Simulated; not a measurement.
C₂H₆AlFO

Input

```
crystal:
  periodic: [false, false, false]
  atoms:
    - { symbol: C, position_ang: [-1.1091, 1.2033, -0.5837] }
    - { symbol: Al, position_ang: [0.1499, -0.2406, -0.4128] }
    - { symbol: O, position_ang: [1.0391, -0.8372, -1.8953] }
    - { symbol: C, position_ang: [0.5473, -1.0541, 1.3662] }
    - { symbol: F, position_ang: [0.9301, -0.1082, 2.2311] }
    - { symbol: H, position_ang: [-1.605, 1.4854, 0.394] }
    - { symbol: H, position_ang: [-0.6134, 2.1537, -0.9748] }
    - { symbol: H, position_ang: [-1.9182, 0.967, -1.3113] }
    - { symbol: H, position_ang: [1.8944, -0.265, -1.863] }
    - { symbol: H, position_ang: [1.2355, -1.8658, 1.2975] }
    - { symbol: H, position_ang: [-0.4851, -1.4955, 1.7727] }
magnetization:
  spin_polarized: true
basis:
  gaussian: { orbitals: "6-31G" }
hamiltonian:
  xc: b3lyp
relax:
  f_tol: 0.02
  max_steps: 40
output:
  orbitals: {}
```

Launched as:

```sh
dft run input.yaml --threads 1 --pin off --max-ram 2048MiB --backend cpu --events-out ev --progress --plain --runs-dir out
```

The fields are those of the run's last geometry, not of the input's.

All numbers below come from UKS B3LYP/6-31G.

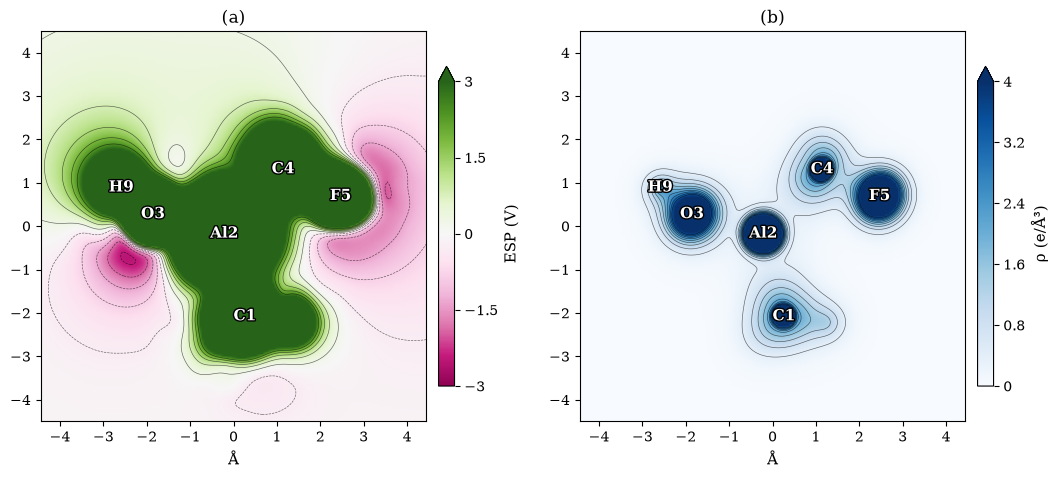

Figure 1. (a) molecular electrostatic potential; (b) total electron density on the plane of atoms Al2, O3 and H9.

Question: Interpret the plot.

Answer: The plane passes through C, Al, O, F and H nuclei.
C–F (1.47 Å): the density is about 1.5 e/Å³ at the midpoint, with its minimum of 1.2 e/Å³ about 0.6 Å from C.
Al–O (1.71 Å): ρ at the midpoint is about 0.67 e/Å³.
C–Al (1.96 Å): ρ at the midpoint is about 0.64 e/Å³.
O–H (0.96 Å): ρ at the midpoint is about 3.5 e/Å³.
C–Al (2.01 Å): the density is about 0.62 e/Å³ at the midpoint.
In this plane, outside the dense part of the molecule, the potential is most negative (−2.5 V) near O3.

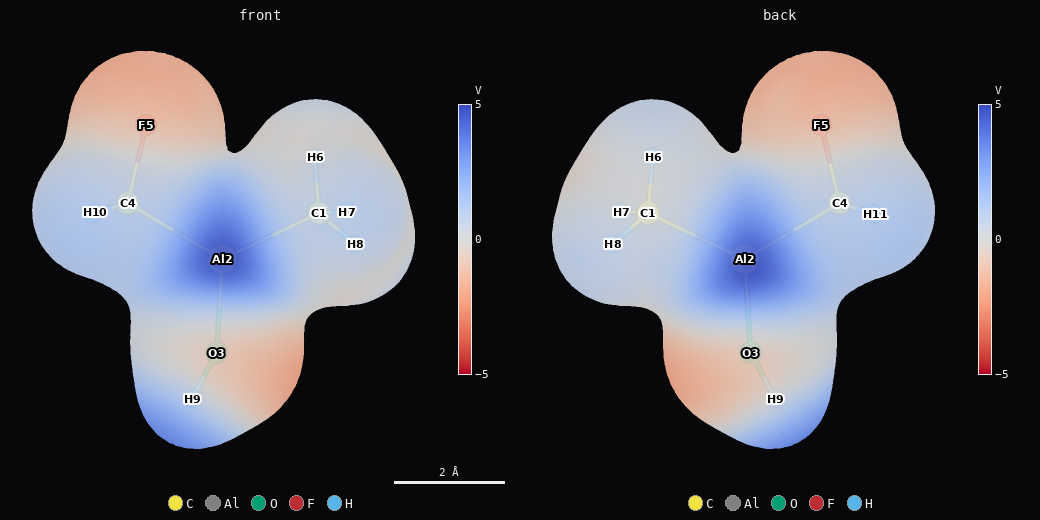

Figure 2. The electrostatic potential painted on the density surface at 0.004 e/bohr³, seen from the front and from behind; the colour scale runs from red (negative) to blue (positive).

Question: Describe the electrostatic potential map.

Answer: The most negative region (about −1.9 V) lies over O3, the most positive (about +4.5 V) over Al2. O3 is a likely acceptor of a hydrogen bond.

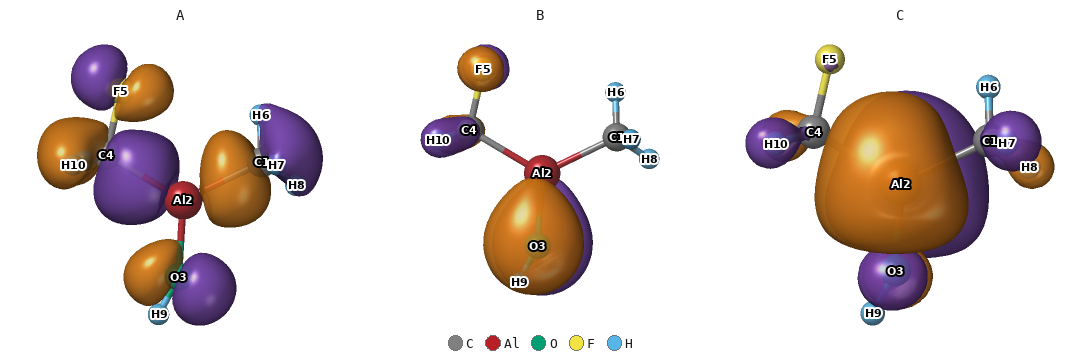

Figure 3. Three frontier orbitals at ±0.08 Å⁻³ᐟ² (orange and purple are the two phases), in no order.

Question: Order the three orbitals by energy and name them.

Answer: B is the HOMO−1 (−8.42 eV). It lies mainly on O3 (about 75 %); largely a lone pair of O3. A is the HOMO (−7.01 eV). Its weight (Hirshfeld) is mainly on C4 (about 25 %), F5 (about 20 %), O3 (about 15 %), C1 (about 15 %) and Al2 (about 10 %). C is the LUMO (−0.41 eV). By Hirshfeld shares it lies mainly on Al2 (about 65 %), O3 (about 10 %), C4 (about 5 %) and C1 (about 5 %).

Question: What is the HOMO–LUMO gap?

Answer: 6.60 eV between the orbital energies.

The B3LYP/6-31G relaxation behind this (11 atoms in its input) needed 2.8 min on one thread of AMD EPYC 7B13 (Zen 3), with a peak memory of 0.21 GiB. The host was shared with other jobs. The program was a development build.
